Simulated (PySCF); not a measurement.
CH₇ClFOPSi₂ (SMILES CO[Si](F)(Cl)P[SiH3])

```yaml
atoms:
  - { symbol: Si, position_ang: [-0.6182, 1.2717, -0.8094] }
  - { symbol: F, position_ang: [-1.6765, 1.8506, -1.8858] }
  - { symbol: O, position_ang: [-0.8325, -0.3406, -0.6256] }
  - { symbol: C, position_ang: [-1.9585, -1.0097, -0.1095] }
  - { symbol: P, position_ang: [1.4754, 1.5253, -1.5064] }
  - { symbol: Si, position_ang: [2.3054, 0.1217, 0.0788] }
  - { symbol: Cl, position_ang: [-1.0884, 2.2396, 0.9497] }
  - { symbol: H, position_ang: [-2.8161, -0.9317, -0.7976] }
  - { symbol: H, position_ang: [-1.7025, -2.0711, 0.0145] }
  - { symbol: H, position_ang: [-2.2528, -0.5990, 0.8708] }
  - { symbol: H, position_ang: [1.6706, 2.7171, -0.7441] }
  - { symbol: H, position_ang: [3.7369, 0.4995, 0.2729] }
  - { symbol: H, position_ang: [1.5883, 0.2159, 1.3845] }
  - { symbol: H, position_ang: [2.2198, -1.2643, -0.4582] }
```

Geometry: PBE0-D3(BJ)/def2-SVP.

Theory: PBE0/pcSseg-1, SCF density, gas phase, non-relativistic (PySCF 2.14.0).

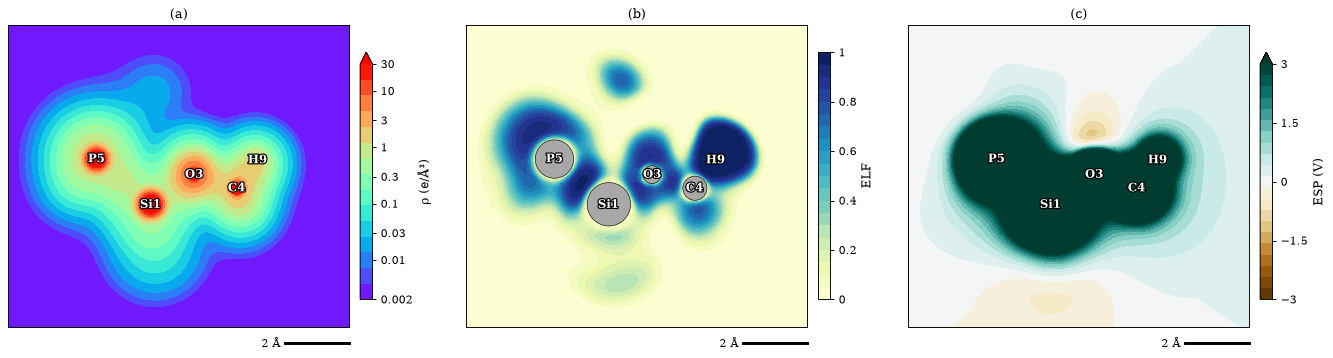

Figure 1. (a) electron density; (b) ELF; (c) electrostatic potential on the plane of atoms Si1, O3 and C4. Grey discs cover the atomic cores in the ELF map.

What do the fields say about this system?

Answer.
- The plane passes through Si, O, C, P and H nuclei.
- C–O (1.41 Å): the density is about 2 e/Å³ at the midpoint, with its minimum of 1.7 e/Å³ about 0.5 Å from C; the ELF peaks at about 0.90 between the atoms, as expected for a shared but strongly polarised pair.
- Si–O (1.64 Å): ρ is about 1.2 e/Å³ halfway; the ELF peaks at about 0.85 between the atoms: a polar covalent bond.
- Si–P (2.22 Å): ρ at the midpoint is about 0.79 e/Å³; the ELF peaks at about 0.95 between the atoms: a shared electron pair.
- C–H (1.10 Å): ρ is about 2 e/Å³ halfway; the ELF climbs to about 1 towards the hydrogen, as it does in any bond to H: a covalent bond by its length.
- The ELF also peaks beside O3 and P5, away from the bonds: lone-pair regions.
- In this plane, outside the dense part of the molecule, the potential is most negative (−1.1 V) near O3.

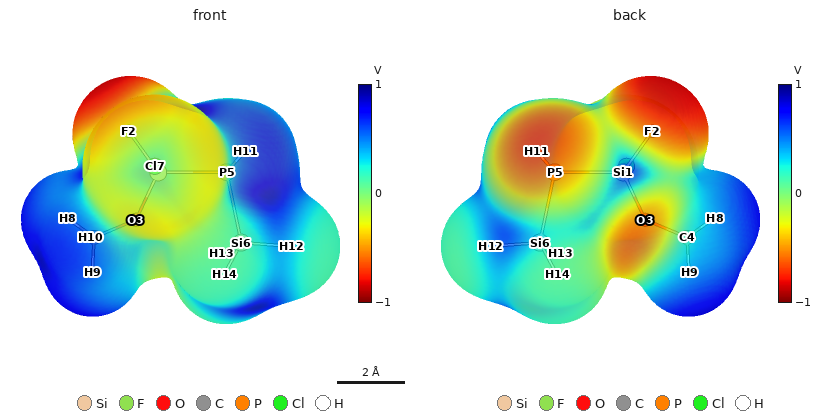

Figure 2. The electrostatic potential painted on the density surface at 0.001 e/bohr³, seen from the front and from behind; red is negative and blue positive.

Which sites attract a positive test charge, and which a negative one?

Answer. A positive charge is drawn to the negative regions and a negative charge to the positive ones. The most negative region (about −0.9 V) lies over F2, the most positive (about +0.9 V) over Si1, C4 and Si6.

The PBE0/pcSseg-1 NMR shielding run behind this (14 atoms in its input) took 38 s of wall time on one thread of Arm Neoverse V1, with a peak memory of 1 GiB. The host was shared with other jobs, which can slow a run.
